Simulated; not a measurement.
## Electronic structure of GeH$_{4}$O$_{2}$Si (SMILES [OH][GeH]1[O][SiH2]1) in real space

Input file:

```
crystal:
  periodic: [false, false, false]
  atoms:
    - { symbol: O, position_ang: [-0.9127, 1.6639, -0.8603] }
    - { symbol: Ge, position_ang: [0.0781, 0.924, 0.3522] }
    - { symbol: O, position_ang: [1.1928, -0.1896, -0.4944] }
    - { symbol: Si, position_ang: [0.2732, -1.3616, 0.1894] }
    - { symbol: H, position_ang: [-1.7267, 1.0847, -0.994] }
    - { symbol: H, position_ang: [0.9119, 1.8621, 1.2834] }
    - { symbol: H, position_ang: [0.8814, -2.0658, 1.3143] }
    - { symbol: H, position_ang: [-0.606, -1.9749, -0.8464] }
basis:
  gaussian:
    orbitals: def2-SVP
correlation:
  method: ccsd
output:
  orbitals: {}
```

Command:

```sh
python geh4o2si.py
```

The fields and orbitals are those of the mean-field reference, not of the correlated method.

Method: CCSD, Gaussian basis.

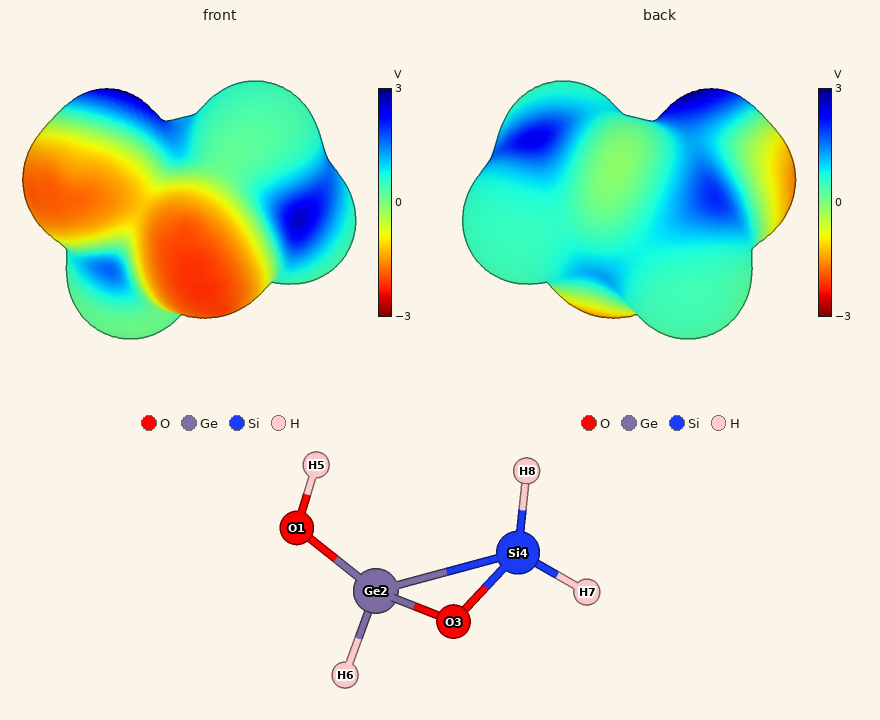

Figure 1. The molecular electrostatic potential painted on the density surface at 0.002 e/bohr³, seen from the front and from behind; red is negative and blue positive. The bare structure is drawn below in the same view.

Q: Describe the electrostatic potential map.

A: The most negative region (about −2.1 V) lies over O3, the most positive (about +2.8 V) over H5. O3 is a likely acceptor of a hydrogen bond.

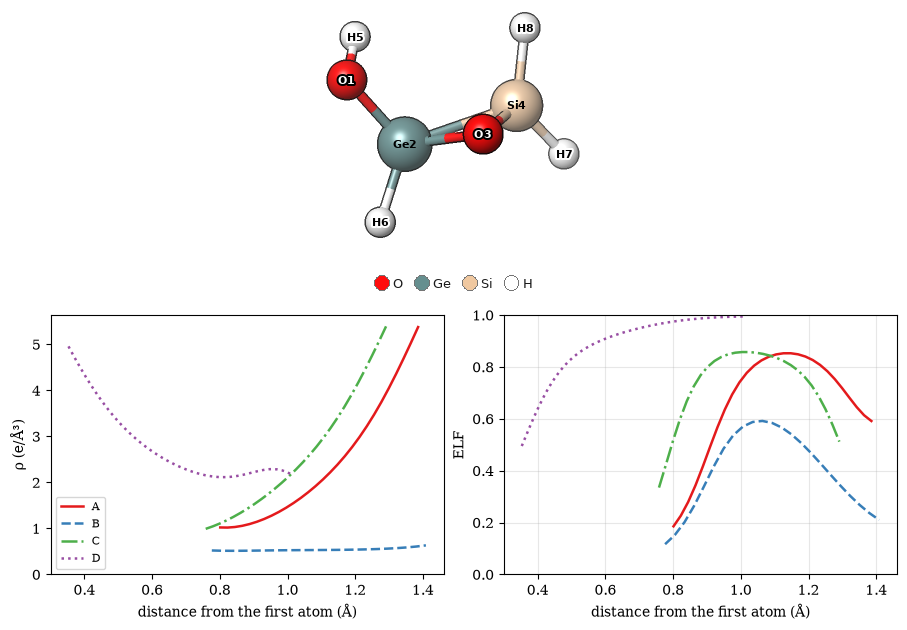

Figure 2. Total electron density and ELF along straight lines between neighbouring atoms. The curves leave out the atomic cores. The structure is drawn too.

Q: Which curve belongs to which contact (Ge–O, O–H, Si–Ge and Si–O)? The first atom named is at distance zero.

A: Curve A: Ge–O (1.73 Å): the density is about 1.1 e/Å³ at the midpoint; the ELF peaks at about 0.85 in the valence shell of O, 0.6 Å from its nucleus, and is about 0.35 at the midpoint. Curve B: Si–Ge (2.30 Å): ρ is about 0.54 e/Å³ halfway; the ELF reaches about 0.60 near the midpoint. Curve C: Si–O (1.64 Å): ρ at the midpoint is about 1.2 e/Å³; the ELF peaks at about 0.85 between the atoms, as expected for a shared but strongly polarised pair. Curve D: O–H (1.01 Å): the density is about 3.3 e/Å³ at the midpoint; the ELF climbs to about 1 towards the hydrogen, as it does in any bond to H (a covalent bond by its length).

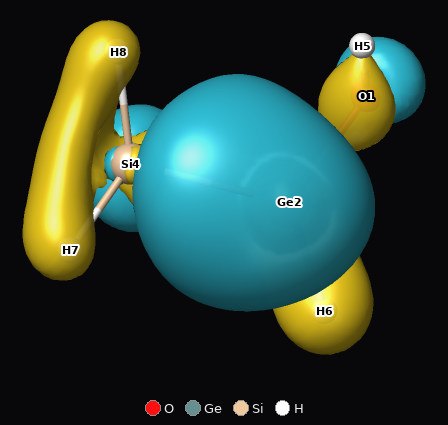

Figure 3. The HOMO at ±0.1 Å⁻³ᐟ² (yellow and cyan are the two phases), seen at an oblique angle.

Q: Describe this orbital and give its energy.

A: Its weight (Hirshfeld) is mainly on Ge2 (about 40 %), Si4 (about 30 %) and O3 (about 15 %). Its energy is −8.83 eV.

Run time: the run behind this (8 atoms in its input) took 15 s of wall time on one thread of Arm Neoverse N1. The host was shared, so the time is rough. The program was a development build.
